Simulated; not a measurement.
(8,0) SiC nanotube: electronic bands.

Level of theory: DFT PBE, plane waves, PAW; relaxation at a fixed period. Settings: stretch 1.02, cutoff 420 eV, 1×1×12 k-mesh, Fermi-Dirac occupations, smearing width 0.05 eV, PAW set soft 2. Values taken over the cell's volume include its vacuum. The program's warnings: stress SCF threshold loose.

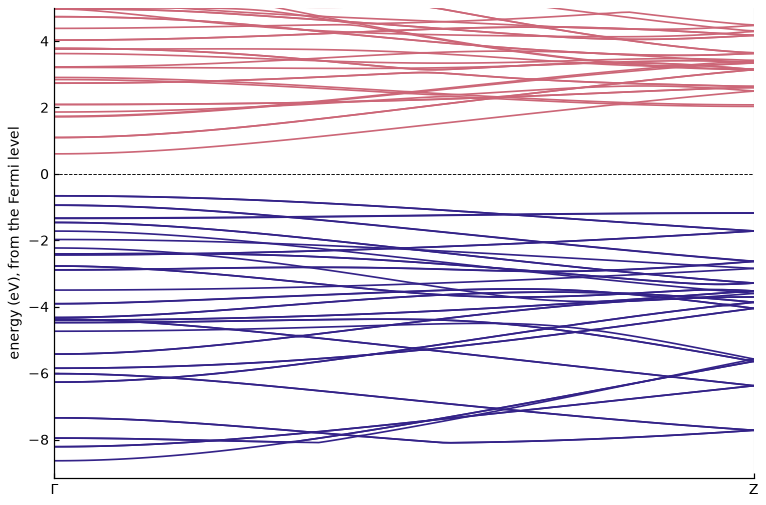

Electronic bands along the path; lines of filled and empty bands in two colours.

Q: Describe the result.

The 128 valence electrons fill 64 bands exactly, which allows a gap. On this path the gap is direct, 1.26 eV, with the valence top at Γ and the conduction bottom at Γ.

Run time: 5.1 min on 4 threads of Arm Neoverse V1, shared host (relaxation of atoms and bands, PBE, SiC, 32 atoms, k-mesh 1×1×12, cutoff 420 eV).

[Hosts, paths, dates, database ids (printed as entryN), source tags and the programs' standing remarks are cut or masked in the printed files.]
